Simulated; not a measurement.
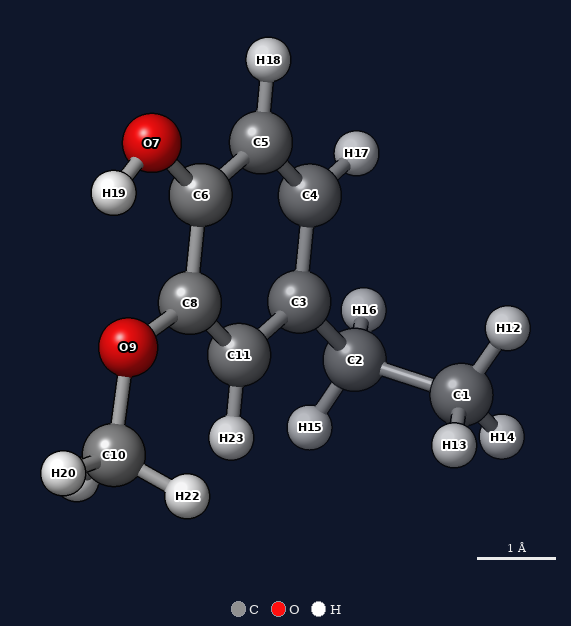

The starting structure (ball-and-stick view, seen at a tilt; atoms are numbered from 1 in the order of the input).

# Run report: C$_{9}$H$_{12}$O$_{2}$, geometry relaxation

The run: geometry relaxation of C$_{9}$H$_{12}$O$_{2}$. Method and program: RKS PBE-D4/def2-SVP.

The geometry comes from this level: GFN2-xTB. Figures and captions count atoms from 1; the log counts them from 0 in places.

## Log
```
The last accepted step is kept in [file] (removed where the run ends without a failure and the disk answers)
Engine: dft, x86_64-unknown-linux-gnu
Functional definition: PBE
  parameter kappa = 0.804
  parameter beta = 0.06672455060314922
  exchange = pbe_x(kappa = kappa, mu = beta*pi^2/3)
  correlation = pbe_c(beta = beta)
2404 factors; their error is unknown
mean field evaluation 1: about -13576.4550 eV, gradient 8.7e1 eV
mean field evaluation 2: about -13554.6935 eV, gradient 1.3e2 eV
mean field evaluation 4: about -13595.5617 eV, gradient 1.2e1 eV
mean field evaluation 8: about -13595.9675 eV, gradient 4.6e-1 eV
mean field evaluation 16: about -13595.8354 eV, gradient 1.7e-2 eV
mean field -13595.83538297 eV, -499.6377347358 hartree, gradient 3.1e-5 eV, S^2 0.000000; 0 other end points of the search recorded, 0 dependent functions left out
the calculation of the forces begins
reference -13595.83542716 eV, -499.6377363598 hartree; 41, 41 occupied and 173, 173 virtual orbitals, 2404 factors
relax step   1: F+E_penalty+E_count = -13596.47450705 eV  Δ(F+E_penalty+E_count) = +0.000e0 eV  max|allowed force component| = 8.409e-1 eV/Å  Δτ_max = 0.0000 Å  (36 SCF iters, accepted)
these checks for a lower state are left out or cut short: starts, cluster_reference, orbital_swaps, neighbouring_geometries, increment
2404 factors; their error is unknown
mean field -13595.98377209 eV, -499.6431879355 hartree, gradient 1.5e-5 eV, S^2 0.000000; 0 other end points of the search recorded, 0 dependent functions left out
the calculation of the forces begins
reference -13595.98381668 eV, -499.6431895741 hartree; 41, 41 occupied and 173, 173 virtual orbitals, 2404 factors
relax step   2: F+E_penalty+E_count = -13596.61628359 eV  Δ(F+E_penalty+E_count) = -1.418e-1 eV  max|allowed force component| = 3.042e-1 eV/Å  Δτ_max = 0.0593 Å  (34 SCF iters, accepted)
these checks for a lower state are left out or cut short: starts, cluster_reference, orbital_swaps, neighbouring_geometries, increment
2404 factors; their error is unknown
mean field evaluation 32: about -13596.1265 eV, gradient 1.8e0 eV
mean field -13596.00036478 eV, -499.6437977056 hartree, gradient 1.6e-5 eV, S^2 0.000000; 0 other end points of the search recorded, 0 dependent functions left out
the calculation of the forces begins
reference -13596.00040949 eV, -499.6437993488 hartree; 41, 41 occupied and 173, 173 virtual orbitals, 2404 factors
relax step   3: F+E_penalty+E_count = -13596.63073155 eV  Δ(F+E_penalty+E_count) = -1.445e-2 eV  max|allowed force component| = 6.505e-2 eV/Å  Δτ_max = 0.0245 Å  (34 SCF iters, accepted)
these checks for a lower state are left out or cut short: starts, cluster_reference, orbital_swaps, neighbouring_geometries, increment
2404 factors; their error is unknown
mean field -13596.00133286 eV, -499.6438332820 hartree, gradient 1.6e-5 eV, S^2 0.000000; 0 other end points of the search recorded, 0 dependent functions left out
the calculation of the forces begins
reference -13596.00137759 eV, -499.6438349257 hartree; 41, 41 occupied and 173, 173 virtual orbitals, 2404 factors
relax step   4: F+E_penalty+E_count = -13596.63153562 eV  Δ(F+E_penalty+E_count) = -8.041e-4 eV  max|allowed force component| = 3.197e-2 eV/Å  Δτ_max = 0.0116 Å  (35 SCF iters, accepted)
these checks for a lower state are left out or cut short: starts, cluster_reference, orbital_swaps, neighbouring_geometries, increment
2404 factors; their error is unknown
mean field -13596.00158532 eV, -499.6438425596 hartree, gradient 1.6e-5 eV, S^2 0.000000; 0 other end points of the search recorded, 0 dependent functions left out
the calculation of the forces begins
reference -13596.00163004 eV, -499.6438442031 hartree; 41, 41 occupied and 173, 173 virtual orbitals, 2404 factors
relax step   5: F+E_penalty+E_count = -13596.63187126 eV  Δ(F+E_penalty+E_count) = -3.356e-4 eV  max|allowed force component| = 1.889e-2 eV/Å  Δτ_max = 0.0107 Å  (34 SCF iters, accepted)
2404 factors; their error is unknown
mean field evaluation 64: about -13596.1308 eV, gradient 9.2e-2 eV
```

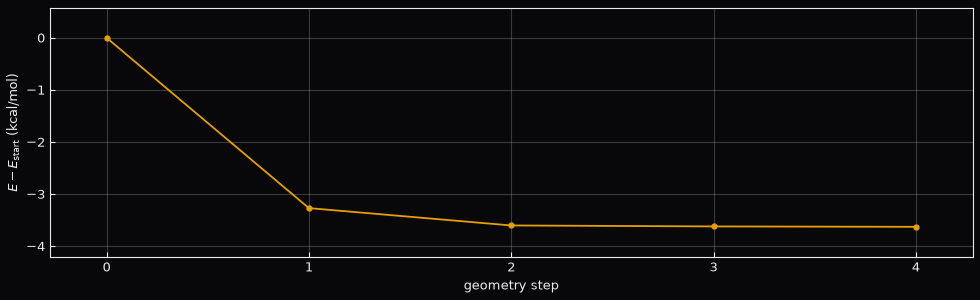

Progress of the relaxation, step by step (the first geometry is step 0 here and step 1 in the log).

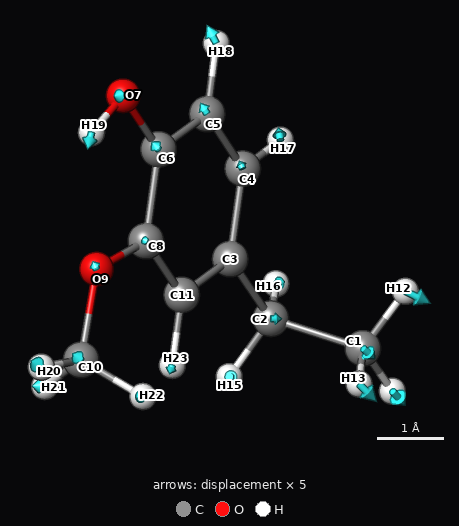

The starting structure with the displacements as teal arrows, magnified 5 times (ball-and-stick view, seen at a tilt). The two geometries are laid on each other by the best rigid fit. Over 4 geometry steps the energy falls by 3.63 kcal/mol. Largest force component: 0.84 eV/Å at the start, 0.019 eV/Å at the end. H12 moves most after the best rigid fit: 0.090 Å. Largest moves by element: H 0.090 Å, C 0.062 Å, O 0.046 Å. Among the contacts that change: C3–C11 1.392 → 1.414 Å, C3–C4 1.385 → 1.406 Å, C11–H23 1.079 → 1.100 Å, C10–H20 1.089 → 1.106 Å. Among the angles that change: C1–C2–C3 110.6° → 113.1°, H15–C2–H16 108.1° → 106.1°. (Atoms are counted from 1 in the order of the input.)

```
mean field -13596.00158532 eV, -499.6438425596 hartree, gradient 2.3e-5 eV, S^2 0.000000; 1 other end points of the search recorded, 0 dependent functions left out
the calculation of the forces begins
reference -13596.00163004 eV, -499.6438442031 hartree; 41, 41 occupied and 173, 173 virtual orbitals, 2404 factors
Total energy: -13596.63191598 eV, -499.6670067843 hartree
Atom 0 at     3.115244    -1.817006     0.788474 Å, force    -0.003695    -0.000631     0.009634 eV/Å
Atom 1 at     2.578628    -1.249648    -0.534792 Å, force     0.006275    -0.002203    -0.017277 eV/Å
Atom 2 at     1.402456    -0.316109    -0.347051 Å, force     0.000866     0.006257     0.014146 eV/Å
Atom 3 at     1.589576     1.065504    -0.167949 Å, force     0.002392    -0.006956    -0.000965 eV/Å
Atom 4 at     0.503760     1.926308     0.066656 Å, force    -0.009810     0.000473    -0.002347 eV/Å
Atom 5 at    -0.797620     1.415561     0.127655 Å, force     0.012615     0.004937     0.000300 eV/Å
Atom 6 at    -1.865241     2.225548     0.347660 Å, force    -0.015535     0.003888     0.002208 eV/Å
Atom 7 at    -0.998713     0.020675    -0.052411 Å, force     0.018885    -0.000700    -0.004297 eV/Å
Atom 8 at    -2.320123    -0.349235     0.021574 Å, force    -0.006926    -0.000942     0.002788 eV/Å
Atom 9 at    -2.644695    -1.715368    -0.141791 Å, force    -0.000828    -0.004268    -0.001699 eV/Å
Atom 10 at     0.086815    -0.831359    -0.284691 Å, force    -0.006373    -0.002375    -0.000504 eV/Å
Atom 11 at     3.449371    -1.001909     1.462556 Å, force    -0.000944    -0.003210    -0.001279 eV/Å
Atom 12 at     2.329108    -2.385965     1.326463 Å, force     0.002726     0.001128    -0.001367 eV/Å
Atom 13 at     3.975574    -2.497866     0.621358 Å, force    -0.006748     0.005164    -0.003013 eV/Å
Atom 14 at     2.284330    -2.088270    -1.202389 Å, force     0.001052     0.003019     0.000642 eV/Å
Atom 15 at     3.394424    -0.709543    -1.061018 Å, force    -0.002352    -0.000552     0.002818 eV/Å
Atom 16 at     2.607410     1.483970    -0.215708 Å, force    -0.004464    -0.001591     0.000597 eV/Å
Atom 17 at     0.647016     3.008425     0.201599 Å, force     0.003337    -0.004502    -0.001896 eV/Å
Atom 18 at    -2.651080     1.638637     0.341853 Å, force     0.009495    -0.005745    -0.001973 eV/Å
Atom 19 at    -3.743501    -1.796274    -0.044833 Å, force     0.003290     0.000590    -0.000466 eV/Å
Atom 20 at    -2.339505    -2.093144    -1.143777 Å, force    -0.001555     0.001457     0.004585 eV/Å
Atom 21 at    -2.163407    -2.348085     0.637817 Å, force    -0.001956     0.002864    -0.002501 eV/Å
Atom 22 at    -0.074500    -1.910278    -0.425926 Å, force     0.000251     0.003898     0.001867 eV/Å
Dipole moment:    -0.231277    -0.516681    -0.040972 e Å
```

## Trajectory as extended XYZ (Å, eV, eV/Å), 5 frames, from step=1 to step=5
```
23
Properties=species:S:1:pos:R:3:forces:R:3 step=1 energy=-13596.47451
C     3.0644   -1.7821    0.7819   -0.0652   0.1041  -0.6242
C     2.5488   -1.2475   -0.5555   -0.2090   0.1097   0.6984
C     1.3879   -0.3174   -0.3413    0.5745  -0.4382  -0.3620
C     1.5889    1.0399   -0.1548    0.0978   0.1041   0.0045
C     0.5208    1.8899    0.0783   -0.0583   0.1204   0.0403
C    -0.7679    1.3900    0.1298   -0.8409   0.4491   0.1511
O    -1.8195    2.2251    0.3495    0.4089   0.4320   0.0272
C    -0.9817    0.0137   -0.0501   -0.8342  -0.2230   0.0728
O    -2.3041   -0.3750    0.0224    0.3090   0.6006   0.0476
C    -2.6017   -1.7371   -0.1428   -0.0074   0.3932   0.0563
C     0.0926   -0.8242   -0.2816   -0.1251  -0.1849  -0.0155
H     3.3837   -0.9594    1.4170    0.2180   0.4921   0.4794
H     2.2787   -2.3272    1.3001   -0.4749  -0.3592   0.4032
H     3.9077   -2.4512    0.6270    0.5913  -0.4797   0.0015
H     2.2431   -2.0859   -1.1847   -0.1111  -0.4282  -0.4347
H     3.3549   -0.7162   -1.0650    0.4331   0.2392  -0.3717
H     2.5892    1.4442   -0.1955    0.7180   0.2841  -0.0441
H     0.6674    2.9487    0.2188    0.0719   0.7706   0.1014
H    -2.6252    1.6907    0.3409   -0.4124  -0.4382  -0.0211
H    -3.6842   -1.8173   -0.0521   -0.5739  -0.1534   0.0321
H    -2.2926   -2.0973   -1.1294    0.1645  -0.2706  -0.5277
H    -2.1267   -2.3466    0.6327    0.2557  -0.4011   0.3916
H    -0.0593   -1.8832   -0.4241   -0.1304  -0.7228  -0.1062
23
Properties=species:S:1:pos:R:3:forces:R:3 step=2 energy=-13596.61628
C     3.1005   -1.8062    0.7911   -0.1052   0.1038  -0.2159
C     2.5657   -1.2532   -0.5401   -0.0343   0.0131   0.1897
C     1.3943   -0.3156   -0.3576    0.2290  -0.1457   0.0036
C     1.5893    1.0579   -0.1697   -0.0029   0.0366  -0.0024
C     0.5090    1.9143    0.0727    0.0234   0.0290  -0.0141
C    -0.7891    1.4077    0.1314   -0.3042   0.2198   0.0708
O    -1.8462    2.2338    0.3573    0.1492   0.1375   0.0091
C    -0.9974    0.0212   -0.0530   -0.2512  -0.1527  -0.0103
O    -2.3184   -0.3599    0.0235    0.1324   0.1955   0.0090
C    -2.6252   -1.7268   -0.1436   -0.0299   0.1040   0.0220
C     0.0846   -0.8259   -0.2946   -0.0540  -0.0652  -0.0042
H     3.4287   -0.9829    1.4470    0.0696   0.1311   0.1520
H     2.3125   -2.3628    1.3252   -0.1283  -0.1105   0.1309
H     3.9558   -2.4851    0.6340    0.1518  -0.1215  -0.0261
H     2.2663   -2.0961   -1.1889   -0.0275  -0.1337  -0.1461
H     3.3794   -0.7213   -1.0645    0.1390   0.0719  -0.1242
H     2.6024    1.4719   -0.2170    0.1893   0.0728  -0.0032
H     0.6533    2.9893    0.2144    0.0193   0.2016   0.0239
H    -2.6486    1.6789    0.3523   -0.0922  -0.1902  -0.0150
H    -3.7187   -1.8169   -0.0479   -0.1545  -0.0348   0.0101
H    -2.3178   -2.0967   -1.1416    0.0478  -0.0690  -0.1532
H    -2.1415   -2.3522    0.6326    0.0759  -0.1074   0.1113
H    -0.0736   -1.8986   -0.4417   -0.0423  -0.1862  -0.0178
23
Properties=species:S:1:pos:R:3:forces:R:3 step=3 energy=-13596.63073
C     3.1121   -1.8122    0.7902    0.0118  -0.0081  -0.0290
C     2.5757   -1.2533   -0.5381   -0.0093   0.0023   0.0578
C     1.4014   -0.3183   -0.3452    0.0028   0.0356  -0.0582
C     1.5911    1.0637   -0.1671   -0.0196  -0.0188   0.0101
C     0.5051    1.9245    0.0662    0.0049  -0.0131   0.0105
C    -0.7968    1.4143    0.1295   -0.0272   0.0651  -0.0040
O    -1.8590    2.2320    0.3537    0.0038   0.0148   0.0011
C    -1.0011    0.0214   -0.0538    0.0120  -0.0510   0.0030
O    -2.3222   -0.3521    0.0205    0.0249   0.0196  -0.0013
C    -2.6399   -1.7195   -0.1450   -0.0151  -0.0160   0.0006
C     0.0850   -0.8309   -0.2873   -0.0092   0.0003   0.0212
H     3.4472   -0.9931    1.4593   -0.0034  -0.0086  -0.0119
H     2.3260   -2.3779    1.3321    0.0073   0.0055  -0.0095
H     3.9717   -2.4938    0.6242    0.0042  -0.0052   0.0139
H     2.2777   -2.0955   -1.1998    0.0023   0.0105   0.0074
H     3.3909   -0.7167   -1.0691   -0.0083  -0.0023   0.0094
H     2.6096    1.4812   -0.2118   -0.0077  -0.0037  -0.0075
H     0.6477    3.0068    0.2015    0.0033  -0.0105  -0.0009
H    -2.6536    1.6585    0.3518    0.0231  -0.0499  -0.0114
H    -3.7383   -1.8072   -0.0462    0.0088   0.0070   0.0006
H    -2.3354   -2.0950   -1.1482    0.0005   0.0086   0.0056
H    -2.1542   -2.3522    0.6321   -0.0038   0.0091  -0.0033
H    -0.0755   -1.9100   -0.4281   -0.0062   0.0089  -0.0041
23
Properties=species:S:1:pos:R:3:forces:R:3 step=4 energy=-13596.63154
C     3.1152   -1.8152    0.7896   -0.0089   0.0041   0.0062
C     2.5773   -1.2515   -0.5353    0.0091  -0.0056  -0.0158
C     1.4016   -0.3168   -0.3488    0.0062   0.0124   0.0320
C     1.5900    1.0648   -0.1676   -0.0071  -0.0104  -0.0150
C     0.5042    1.9255    0.0677   -0.0064  -0.0050  -0.0060
C    -0.7977    1.4152    0.1283    0.0063   0.0257   0.0140
O    -1.8626    2.2287    0.3509   -0.0115   0.0081  -0.0010
C    -1.0002    0.0209   -0.0525    0.0237  -0.0186  -0.0101
O    -2.3215   -0.3503    0.0210    0.0036   0.0047   0.0038
C    -2.6431   -1.7170   -0.1435   -0.0066  -0.0134  -0.0018
C     0.0857   -0.8312   -0.2856   -0.0104   0.0020  -0.0096
H     3.4498   -0.9979    1.4611   -0.0022  -0.0084  -0.0057
H     2.3291   -2.3824    1.3298    0.0079   0.0038  -0.0045
H     3.9755   -2.4968    0.6238   -0.0114   0.0088  -0.0027
H     2.2818   -2.0923   -1.1999    0.0021   0.0071   0.0032
H     3.3931   -0.7137   -1.0642   -0.0064  -0.0015   0.0052
H     2.6079    1.4834   -0.2172   -0.0096  -0.0057   0.0059
H     0.6470    3.0078    0.2030    0.0037  -0.0118  -0.0013
H    -2.6526    1.6480    0.3467    0.0169  -0.0247  -0.0062
H    -3.7418   -1.8010   -0.0458    0.0094   0.0041  -0.0005
H    -2.3379   -2.0938   -1.1461   -0.0025   0.0062   0.0097
H    -2.1599   -2.3500    0.6351   -0.0047   0.0087  -0.0060
H    -0.0755   -1.9100   -0.4293   -0.0013   0.0093   0.0064
23
Properties=species:S:1:pos:R:3:forces:R:3 step=5 energy=-13596.63187
C     3.1152   -1.8170    0.7885   -0.0037  -0.0006   0.0096
C     2.5786   -1.2496   -0.5348    0.0063  -0.0022  -0.0173
C     1.4025   -0.3161   -0.3471    0.0009   0.0063   0.0141
C     1.5896    1.0655   -0.1679    0.0024  -0.0070  -0.0010
C     0.5038    1.9263    0.0667   -0.0098   0.0005  -0.0023
C    -0.7976    1.4156    0.1277    0.0126   0.0049   0.0003
O    -1.8652    2.2255    0.3477   -0.0155   0.0039   0.0022
C    -0.9987    0.0207   -0.0524    0.0189  -0.0007  -0.0043
O    -2.3201   -0.3492    0.0216   -0.0069  -0.0009   0.0028
C    -2.6447   -1.7154   -0.1418   -0.0008  -0.0043  -0.0017
C     0.0868   -0.8314   -0.2847   -0.0064  -0.0024  -0.0005
H     3.4494   -1.0019    1.4626   -0.0009  -0.0032  -0.0013
H     2.3291   -2.3860    1.3265    0.0027   0.0011  -0.0014
H     3.9756   -2.4979    0.6214   -0.0067   0.0052  -0.0030
H     2.2843   -2.0883   -1.2024    0.0011   0.0030   0.0006
H     3.3944   -0.7095   -1.0610   -0.0024  -0.0006   0.0028
H     2.6074    1.4840   -0.2157   -0.0045  -0.0016   0.0006
H     0.6470    3.0084    0.2016    0.0033  -0.0045  -0.0019
H    -2.6511    1.6386    0.3419    0.0095  -0.0057  -0.0020
H    -3.7435   -1.7963   -0.0448    0.0033   0.0006  -0.0005
H    -2.3395   -2.0931   -1.1438   -0.0016   0.0015   0.0046
H    -2.1634   -2.3481    0.6378   -0.0020   0.0029  -0.0025
H    -0.0745   -1.9103   -0.4259    0.0003   0.0039   0.0019
```

This output came from the following input.

## The input
```yaml
crystal:
  periodic: [false, false, false]
  atoms:
    - { symbol: C, position_ang: [3.06436, -1.7821, 0.78185] }
    - { symbol: C, position_ang: [2.54885, -1.24749, -0.55552] }
    - { symbol: C, position_ang: [1.38791, -0.3174, -0.3413] }
    - { symbol: C, position_ang: [1.58885, 1.03991, -0.15479] }
    - { symbol: C, position_ang: [0.52079, 1.88988, 0.07834] }
    - { symbol: C, position_ang: [-0.76788, 1.38997, 0.12981] }
    - { symbol: O, position_ang: [-1.81945, 2.22506, 0.34952] }
    - { symbol: C, position_ang: [-0.98174, 0.01367, -0.05008] }
    - { symbol: O, position_ang: [-2.3041, -0.37498, 0.02238] }
    - { symbol: C, position_ang: [-2.60167, -1.73712, -0.14284] }
    - { symbol: C, position_ang: [0.09263, -0.8242, -0.28161] }
    - { symbol: H, position_ang: [3.38374, -0.95941, 1.41704] }
    - { symbol: H, position_ang: [2.27867, -2.32718, 1.30007] }
    - { symbol: H, position_ang: [3.90769, -2.45117, 0.62705] }
    - { symbol: H, position_ang: [2.24312, -2.08594, -1.18475] }
    - { symbol: H, position_ang: [3.35487, -0.71624, -1.06499] }
    - { symbol: H, position_ang: [2.58919, 1.44421, -0.19552] }
    - { symbol: H, position_ang: [0.66741, 2.94873, 0.21877] }
    - { symbol: H, position_ang: [-2.62515, 1.69071, 0.34086] }
    - { symbol: H, position_ang: [-3.6842, -1.8173, -0.05213] }
    - { symbol: H, position_ang: [-2.29258, -2.09727, -1.12935] }
    - { symbol: H, position_ang: [-2.12665, -2.34661, 0.63265] }
    - { symbol: H, position_ang: [-0.05933, -1.88316, -0.42413] }
basis:
  gaussian: { orbitals: def2-SVP }
hamiltonian:
  xc: pbe
  dispersion: d4
relax:
  f_tol: 0.03
  max_steps: 200
```

Launch command:
```bash
dft run input.yaml --threads 8 --pin off --max-ram 22528MiB --backend cpu --events-out ev --progress --plain --runs-dir out
```

## Results in brief

```csv
quantity,value
outcome,converged
total energy,−13596.6319 eV
mean-field energy,−13596.0016 eV
SCF solution under orbital rotations,stable
largest force (length of the vector) at the end,0.019 eV/Å
hardware,"8 threads of AMD EPYC (Zen 5), 32 GiB of memory available, shared host"
wall time,6.1 s (CPU time 42 s)
peak memory,0.39 GiB
```
